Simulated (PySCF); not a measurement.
## Electronic structure of C₆H₅NO (SMILES O=Cc1cccnc1) in real space

```xyz
13

O     2.7840    1.1250   -0.3557
C     2.2081    0.1389    0.0233
C     0.7489   -0.0309    0.0398
C    -0.0950    0.9898   -0.4051
C    -1.4614    0.7860   -0.3734
C    -1.9326   -0.4320    0.1017
N    -1.1438   -1.4060    0.5263
C     0.1595   -1.2114    0.4967
H     2.7618   -0.7436    0.4004
H     0.3392    1.9123   -0.7627
H    -2.1480    1.5479   -0.7078
H    -2.9932   -0.6421    0.1461
H     0.7681   -2.0336    0.8526
```

Geometry: GFN2-xTB.

All numbers below come from PBE0/pcSseg-1, SCF density, in a chloroform solvent model, non-relativistic (PySCF 2.14.0).

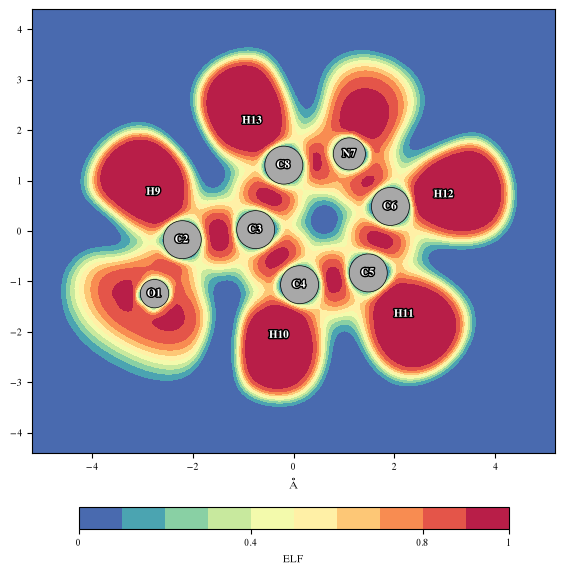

Figure 1. ELF on the molecular plane. Grey discs cover the atomic cores.

> What do the fields say about this system?

Atoms in the plane: O, C, N and H.
C–O (1.20 Å): the ELF peaks at about 0.85 between the atoms: a multiple bond.
C–N (1.32 Å): the ELF peaks at about 0.90 between the atoms; localised, covalent bonding.
C–C (1.38 Å): the ELF peaks at about 0.95 between the atoms; localised, covalent bonding.
C–H (1.08 Å): the ELF climbs to about 1 towards the hydrogen, as it does in any bond to H: an ordinary covalent bond to hydrogen.
C–C (1.47 Å): the ELF peaks at about 0.95 between the atoms, as expected for a covalent bond.
The ELF also peaks beside O1 and N7, away from the bonds: lone-pair regions.

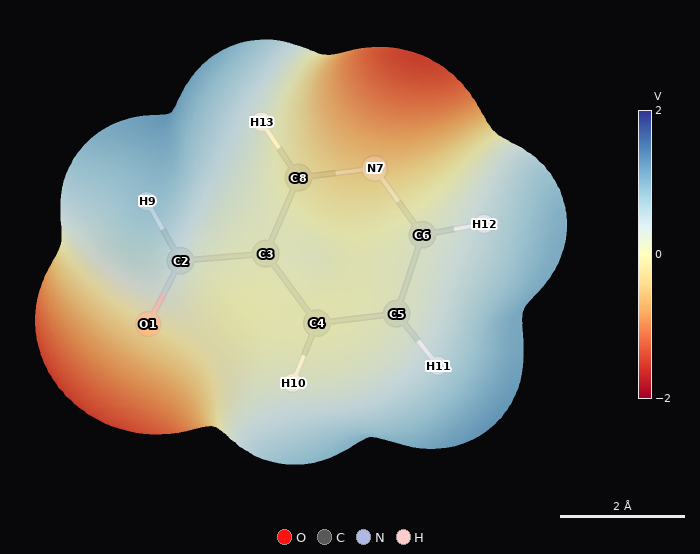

Figure 2. The molecular electrostatic potential painted on the density surface at 0.001 e/bohr³, seen at a tilt; red is negative and blue positive.

> Where is the surface potential most negative and most positive?

The most negative region (about −1.6 V, or −37 kcal/mol for a unit charge) lies over O1, the most positive (about +1.2 V, or +28 kcal/mol for a unit charge) over H9, H11 and H13. O1 is a likely acceptor of a hydrogen bond.

> How polar is the molecule by this calculation?

Its dipole moment is 1.94 D.

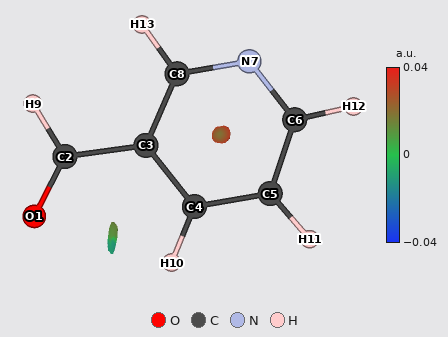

Figure 3. Non-covalent interaction (NCI) plot: the surface where the reduced density gradient is 0.5, for densities under 0.05 a.u., coloured by sign(λ₂)ρ; seen across its widest extent.

> What holds or crowds the atoms apart from the covalent bonds?

Near H10, O1 and C4: mostly steric crowding (olive to red); inside the ring or cage of C3, C4, C5, C6, N7 and C8: steric crowding (red).

Cost: the PBE0/pcSseg-1 NMR shielding run behind this (13 atoms in its input) took 20 s of wall time on one thread of Arm Neoverse V2, with a peak memory of 0.82 GiB. The host was shared with other jobs.
